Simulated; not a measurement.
# Atoms in InGaAs₂

InGaAs₂ in the tetragonal space group P4̄m2, a = 4.100 Å and c = 5.850 Å. This is the relaxed structure, by LDA.

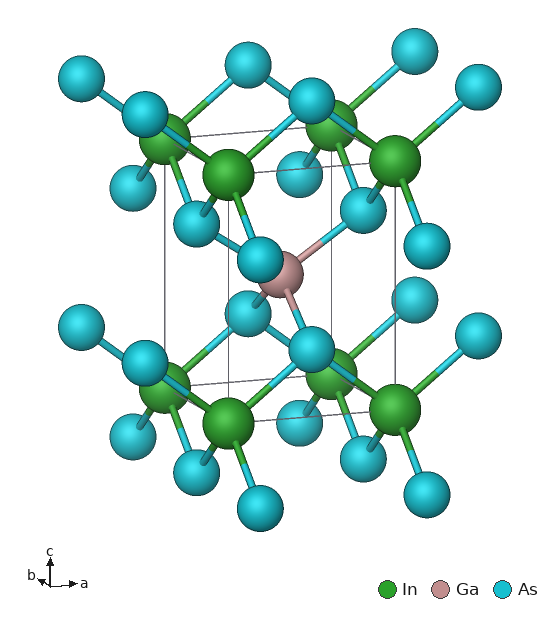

The frame is the conventional cell. Atoms beyond the cell are drawn where they complete the neighbours of those inside.

## Exercises

1. How many As atoms surround each In, and how are they arranged?
2. By how many As atoms is Ga surrounded, and in which shape?

## Answers

1. Four As, at the corners of a tetrahedron, 2.59 Å away.
2. Four As, at the corners of a tetrahedron, 2.45 Å away.

This arrangement was built for the calculation; it isn't taken from a measured crystal.

Cost of the run (cell relaxation, LDA, InGaAs2, 4 atoms, k-mesh 8×8×5, cutoff 420 eV): 6.8 s of wall time on 4 threads of Arm Neoverse V1, shared host.
